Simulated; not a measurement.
# BNH4: geometry relaxation

The run: geometry relaxation of BNH4. Method and program: RKS CAM-B3LYP-D4/def2-SVPD.

The input holds or restrains some coordinates. It belongs to a series of runs on one base structure; here: pulled along the bonds that form and break, towards end A.

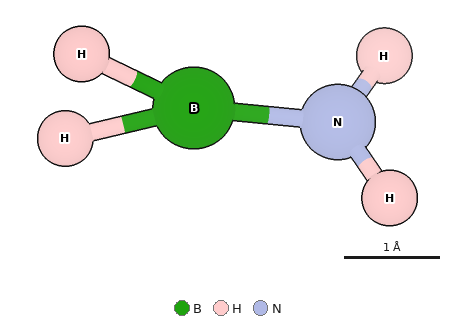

Figure 1. The structure as given in the input (ball-and-stick view, seen at a tilt).

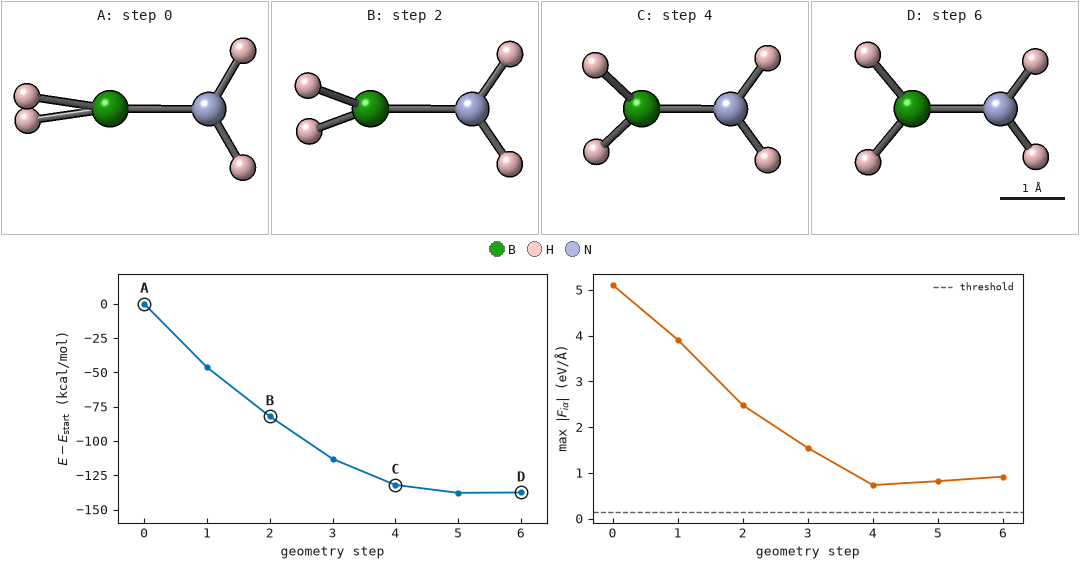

Figure 2. Frames of the restrained relaxation (ball-and-stick view, seen at a tilt) above the curves, on which the letters mark them (the first geometry is step 0 here and step 1 in the log).

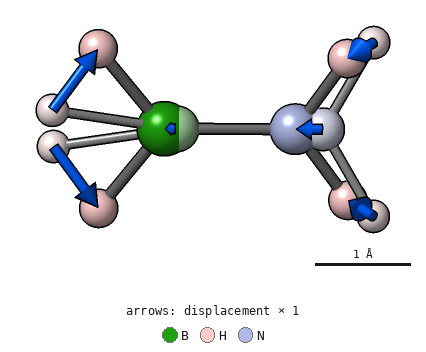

Figure 3. Start (faint) and end (solid) with the displacements as blue arrows, at true length (ball-and-stick view, seen at a tilt). The two geometries are laid on each other by the best rigid fit. The energy falls by 137.6 kcal/mol in 6 geometry steps. The largest force component goes from 5.1 to 0.92 eV/Å. The largest moves after the best rigid fit, 0.81 Å, are those of H2 and H3. Largest moves by element: H 0.81 Å, N 0.29 Å, B 0.12 Å. Among the contacts that change: B1–H2 1.390 → 1.178 Å, B1–N4 1.550 → 1.379 Å, N4–H5 1.060 → 1.010 Å. Among the angles that change: H2–B1–H3 42.6° → 107.8°, H2–B1–N4 158.7° → 126.0°, H5–N4–H6 120.0° → 114.0°. (Atoms are counted from 1 in the order of the input.)

The input and output of the run follow.

### Input
```yaml
crystal:
  periodic: [false, false, false]
  atoms:
    - { symbol: B, position_ang: [0.0, 0.0, 0.0] }
    - { symbol: H, position_ang: [0.869, 0.0, 1.0849] }
    - { symbol: H, position_ang: [1.374, 0.0, 0.2102] }
    - { symbol: "N", position_ang: [-1.3423, 0.0, -0.775] }
    - { symbol: H, position_ang: [-2.0112, -0.8164, -0.6764] }
    - { symbol: H, position_ang: [-1.5914, 0.8164, -1.4036] }
basis:
  gaussian: { orbitals: def2-SVPD }
hamiltonian:
  xc: cam_b3lyp
  dispersion: d4
relax:
  f_tol: 0.15
  max_steps: 25
  restrain:
    - { distance: [1, 2], at: 1.86, k: 30.0 }
    - { distance: [0, 1], at: 1.19, k: 30.0 }
    - { distance: [0, 2], at: 1.19, k: 30.0 }
```

Run as:
```bash
dft run input.yaml --threads 2 --pin off --max-ram 3072MiB --backend cpu --events-out ev --progress --plain --runs-dir out
```

### Output
```
The last accepted step is kept in [file] (removed where the run ends without a failure and the disk answers)
Engine: dft, x86_64-unknown-linux-gnu
Functional definition: CAM-B3LYP
  parameter alpha = 0.19
  parameter beta = 0.46
  parameter omega = 0.33/bohr
  parameter ac = 0.81
  exchange = (1 - alpha - beta)*b88_x + beta*b88_x_sr(omega) + alpha*exact_x + beta*exact_x_lr(omega)
  correlation = (1 - ac)*vwn5_c + ac*lyp_c
590 factors; their error is unknown
308 factors; integrals over basis functions are off by at most 1.3e-6 eV
mean field evaluation 1: about -2220.4730 eV, gradient 3.9e1 eV
mean field evaluation 2: about -2218.4631 eV, gradient 4.9e1 eV
mean field evaluation 4: about -2223.5733 eV, gradient 8.5e-1 eV
mean field evaluation 8: about -2223.5687 eV, gradient 2.1e-1 eV
mean field evaluation 16: about -2223.5694 eV, gradient 4.7e-5 eV
mean field -2223.56943745 eV, -81.7146696368 hartree, gradient 4.7e-5 eV, S^2 0.000000; 0 other end points of the search recorded, 0 dependent functions left out
the calculation of the forces begins
reference -2223.56954472 eV, -81.7146735789 hartree; 8, 8 occupied and 64, 64 virtual orbitals, 590 factors
relax step   1: F+E_penalty+E_count = -2223.61055457 eV  Δ(F+E_penalty+E_count) = +0.000e0 eV  max|allowed force component| = 5.109e0 eV/Å  E_restraint = 12.03724598 eV  max|allowed force component, restraints' pulls added| = 2.810e1 eV/Å  Δτ_max = 0.0000 Å  (30 SCF iters, accepted)
  distance H 1 - H 2 = 1.0100 Å
  distance B 0 - H 1 = 1.3900 Å
  distance B 0 - H 2 = 1.3900 Å
these checks for a lower state are left out or cut short: starts, cluster_reference, orbital_swaps, neighbouring_geometries, increment
590 factors; their error is unknown
308 factors; integrals over basis functions are off by at most 1.4e-6 eV
mean field -2225.57983448 eV, -81.7885503651 hartree, gradient 1.3e-5 eV, S^2 0.000000; 0 other end points of the search recorded, 0 dependent functions left out
the calculation of the forces begins
reference -2225.57994368 eV, -81.7885543778 hartree; 8, 8 occupied and 64, 64 virtual orbitals, 590 factors
relax step   2: F+E_penalty+E_count = -2225.61807267 eV  Δ(F+E_penalty+E_count) = -2.008e0 eV  max|allowed force component| = 3.912e0 eV/Å  E_restraint = 4.25098557 eV  max|allowed force component, restraints' pulls added| = 1.620e1 eV/Å  Δτ_max = 0.1949 Å  (38 SCF iters, accepted)
  distance H 1 - H 2 = 1.3722 Å
  distance B 0 - H 1 = 1.3408 Å
  distance B 0 - H 2 = 1.3408 Å
these checks for a lower state are left out or cut short: starts, cluster_reference, orbital_swaps, neighbouring_geometries, increment
590 factors; their error is unknown
308 factors; integrals over basis functions are off by at most 1.4e-6 eV
mean field -2227.13266269 eV, -81.8456157491 hartree, gradient 2.0e-5 eV, S^2 0.000000; 0 other end points of the search recorded, 0 dependent functions left out
the calculation of the forces begins
reference -2227.13276762 eV, -81.8456196052 hartree; 8, 8 occupied and 64, 64 virtual orbitals, 590 factors
relax step   3: F+E_penalty+E_count = -2227.16909727 eV  Δ(F+E_penalty+E_count) = -1.551e0 eV  max|allowed force component| = 2.480e0 eV/Å  E_restraint = 0.68673787 eV  max|allowed force component, restraints' pulls added| = 5.873e0 eV/Å  Δτ_max = 0.1948 Å  (30 SCF iters, accepted)
  distance H 1 - H 2 = 1.6966 Å
  distance B 0 - H 1 = 1.2877 Å
  distance B 0 - H 2 = 1.2877 Å
these checks for a lower state are left out or cut short: starts, cluster_reference, orbital_swaps, neighbouring_geometries, increment
590 factors; their error is unknown
308 factors; integrals over basis functions are off by at most 1.1e-6 eV
mean field evaluation 32: about -2228.2547 eV, gradient 8.2e0 eV
mean field -2228.47700351 eV, -81.8950193631 hartree, gradient 9.9e-6 eV, S^2 0.000000; 0 other end points of the search recorded, 0 dependent functions left out
the calculation of the forces begins
reference -2228.47710353 eV, -81.8950230389 hartree; 8, 8 occupied and 64, 64 virtual orbitals, 590 factors
relax step   4: F+E_penalty+E_count = -2228.51340825 eV  Δ(F+E_penalty+E_count) = -1.344e0 eV  max|allowed force component| = 1.545e0 eV/Å  E_restraint = 0.04755512 eV  max|allowed force component, restraints' pulls added| = 1.949e0 eV/Å  Δτ_max = 0.1943 Å  (36 SCF iters, accepted)
  distance H 1 - H 2 = 1.8605 Å
  distance B 0 - H 1 = 1.2298 Å
  distance B 0 - H 2 = 1.2298 Å
these checks for a lower state are left out or cut short: starts, cluster_reference, orbital_swaps, neighbouring_geometries, increment
590 factors; their error is unknown
308 factors; integrals over basis functions are off by at most 8.4e-7 eV
mean field -2229.30008139 eV, -81.9252669174 hartree, gradient 2.6e-5 eV, S^2 0.000000; 0 other end points of the search recorded, 0 dependent functions left out
the calculation of the forces begins
reference -2229.30017798 eV, -81.9252704667 hartree; 8, 8 occupied and 64, 64 virtual orbitals, 590 factors
relax step   5: F+E_penalty+E_count = -2229.33670993 eV  Δ(F+E_penalty+E_count) = -8.233e-1 eV  max|allowed force component| = 7.335e-1 eV/Å  E_restraint = 0.08372412 eV  max|allowed force component, restraints' pulls added| = 2.113e0 eV/Å  Δτ_max = 0.1945 Å  (33 SCF iters, accepted)
  distance H 1 - H 2 = 1.9322 Å
  distance B 0 - H 1 = 1.2035 Å
  distance B 0 - H 2 = 1.2035 Å
these checks for a lower state are left out or cut short: starts, cluster_reference, orbital_swaps, neighbouring_geometries, increment
590 factors; their error is unknown
308 factors; integrals over basis functions are off by at most 8.7e-7 eV
mean field -2229.55060020 eV, -81.9344733136 hartree, gradient 2.1e-5 eV, S^2 0.000000; 0 other end points of the search recorded, 0 dependent functions left out
the calculation of the forces begins
reference -2229.55069605 eV, -81.9344768361 hartree; 8, 8 occupied and 64, 64 virtual orbitals, 590 factors
relax step   6: F+E_penalty+E_count = -2229.58723608 eV  Δ(F+E_penalty+E_count) = -2.505e-1 eV  max|allowed force component| = 8.186e-1 eV/Å  E_restraint = 0.05505327 eV  max|allowed force component, restraints' pulls added| = 7.173e-1 eV/Å  Δτ_max = 0.2000 Å  (34 SCF iters, accepted)
  distance H 1 - H 2 = 1.9201 Å
  distance B 0 - H 1 = 1.1843 Å
  distance B 0 - H 2 = 1.1848 Å
these checks for a lower state are left out or cut short: starts, cluster_reference, orbital_swaps, neighbouring_geometries, increment
590 factors; their error is unknown
308 factors; integrals over basis functions are off by at most 8.9e-7 eV
mean field -2229.54004101 eV, -81.9340852706 hartree, gradient 2.1e-5 eV, S^2 0.000000; 0 other end points of the search recorded, 0 dependent functions left out
the calculation of the forces begins
reference -2229.54013691 eV, -81.9340887947 hartree; 8, 8 occupied and 64, 64 virtual orbitals, 590 factors
relax step   7: F+E_penalty+E_count = -2229.57668998 eV  Δ(F+E_penalty+E_count) = +1.055e-2 eV  max|allowed force component| = 9.167e-1 eV/Å  E_restraint = 0.03408462 eV  max|allowed force component, restraints' pulls added| = 1.340e-1 eV/Å  Δτ_max = 0.0275 Å  (30 SCF iters, accepted)
  distance H 1 - H 2 = 1.9047 Å
  distance B 0 - H 1 = 1.1783 Å
  distance B 0 - H 2 = 1.1783 Å
590 factors; their error is unknown
308 factors; integrals over basis functions are off by at most 8.9e-7 eV
mean field evaluation 64: about -2229.5400 eV, gradient 2.2e-5 eV
mean field -2229.54004101 eV, -81.9340852706 hartree, gradient 2.2e-5 eV, S^2 0.000000; 1 other end points of the search recorded, 0 dependent functions left out
the calculation of the forces begins
reference -2229.54013691 eV, -81.9340887947 hartree; 8, 8 occupied and 64, 64 virtual orbitals, 590 factors
Total energy: -2229.57678587 eV, -81.9354356195 hartree
Atom 0 at     0.105856    -0.000986     0.060009 Å, force     0.490677     0.007855     0.293151 eV/Å
Atom 1 at     0.288793    -0.460777     1.129413 Å, force    -0.658259    -0.509669     0.679724 eV/Å
Atom 2 at     1.123260     0.461915    -0.312903 Å, force     0.261336     0.501652    -0.916710 eV/Å
Atom 3 at    -1.088485    -0.001792    -0.629816 Å, force    -0.078654     0.013823    -0.053298 eV/Å
Atom 4 at    -1.936519    -0.407392    -0.259556 Å, force    -0.005525    -0.004869    -0.014754 eV/Å
Atom 5 at    -1.194806     0.409031    -1.547047 Å, force    -0.009575    -0.008793     0.011887 eV/Å
Dipole moment:    -0.360870     0.001254    -0.207688 e Å
```

### Trajectory as extended XYZ (Å, eV, eV/Å), 7 frames, from step=1 to step=7
```
6
Properties=species:S:1:pos:R:3:forces:R:3 step=1 energy=-2223.61056
B     0.0000    0.0000    0.0000    1.8497   0.0001   1.0680
H     0.8690    0.0000    1.0849   -4.8112  -1.3067   1.8840
H     1.3740    0.0000    0.2102   -0.7738   1.3067  -5.1088
N    -1.3423    0.0000   -0.7750    2.2881   0.0003   1.3210
H    -2.0112   -0.8164   -0.6764    0.8495   2.0620   0.1994
H    -1.5914    0.8164   -1.4036    0.5978  -2.0624   0.6364
6
Properties=species:S:1:pos:R:3:forces:R:3 step=2 energy=-2225.61807
B     0.0626    0.0000    0.0362    1.3346   0.0001   0.7708
H     0.7172   -0.0157    1.2062   -3.9124  -0.8081   0.4087
H     1.4032    0.0157    0.0181   -1.6019   0.8081  -3.5927
N    -1.3069    0.0000   -0.7546    2.3772   0.0002   1.3724
H    -1.9984   -0.7951   -0.6702    1.0415   1.7700   0.2771
H    -1.5796    0.7951   -1.3956    0.7610  -1.7703   0.7638
6
Properties=species:S:1:pos:R:3:forces:R:3 step=3 energy=-2227.16910
B     0.1293    0.0000    0.0747   -0.1321   0.0001  -0.0763
H     0.5446   -0.0409    1.2929   -2.4804  -0.6181  -0.4592
H     1.3920    0.0409   -0.1747   -1.6377   0.6181  -1.9185
N    -1.2496    0.0000   -0.7215    2.2617   0.0000   1.3059
H    -1.9677   -0.7606   -0.6544    1.0312   1.3083   0.5096
H    -1.5506    0.7606   -1.3769    0.9572  -1.3084   0.6385
6
Properties=species:S:1:pos:R:3:forces:R:3 step=4 energy=-2228.51341
B     0.1373    0.0000    0.0793   -0.7494   0.0000  -0.4328
H     0.3735   -0.1318    1.2790   -1.2928  -0.7054  -0.1976
H     1.2944    0.1318   -0.3160   -0.8176   0.7054  -1.0208
N    -1.1610    0.0000   -0.6703    1.5451   0.0000   0.8922
H    -1.9114   -0.6944   -0.5531    0.5030   0.7817   0.6468
H    -1.4347    0.6944   -1.3788    0.8117  -0.7817   0.1123
6
Properties=species:S:1:pos:R:3:forces:R:3 step=5 energy=-2229.33671
B     0.1128    0.0000    0.0651    0.7335   0.0001   0.4234
H     0.2732   -0.2885    1.2224   -0.6989  -0.6428   0.0671
H     1.1952    0.2885   -0.3746   -0.2914   0.6428  -0.6388
N    -1.0939    0.0000   -0.6316   -0.5168   0.0000  -0.2984
H    -1.8982   -0.5848   -0.3947    0.2999   0.6151   0.3737
H    -1.2909    0.5848   -1.4466    0.4737  -0.6151   0.0730
6
Properties=species:S:1:pos:R:3:forces:R:3 step=6 energy=-2229.58724
B     0.1101   -0.0004    0.0626    0.3227   0.0029   0.1785
H     0.2837   -0.4416    1.1478   -0.6516  -0.4716   0.5104
H     1.1373    0.4430   -0.3272    0.1079   0.4642  -0.8186
N    -1.0904   -0.0023   -0.6328    0.1359  -0.0939   0.3068
H    -1.9359   -0.4283   -0.2759    0.0548   0.0732   0.0321
H    -1.2067    0.4295   -1.5343    0.0305   0.0253  -0.2092
6
Properties=species:S:1:pos:R:3:forces:R:3 step=7 energy=-2229.57669
B     0.1059   -0.0010    0.0600    0.4907   0.0079   0.2932
H     0.2888   -0.4608    1.1294   -0.6583  -0.5097   0.6797
H     1.1233    0.4619   -0.3129    0.2613   0.5017  -0.9167
N    -1.0885   -0.0018   -0.6298   -0.0787   0.0138  -0.0533
H    -1.9365   -0.4074   -0.2596   -0.0055  -0.0049  -0.0148
H    -1.1948    0.4090   -1.5470   -0.0096  -0.0088   0.0119
```

### Results in brief

| quantity | value |
| --- | --- |
| outcome | converged under the restraints of the input |
| total energy | −2229.5768 eV |
| mean-field energy | −2229.5401 eV |
| largest force (length of the vector) at the end, held atoms and coordinates included | 1.077 eV/Å |
| hardware | 2 threads of AMD EPYC (Zen 5), 32 GiB of memory available, shared host |
| wall time | 2.4 s (CPU time 4.5 s) |
| peak memory | 0.15 GiB |
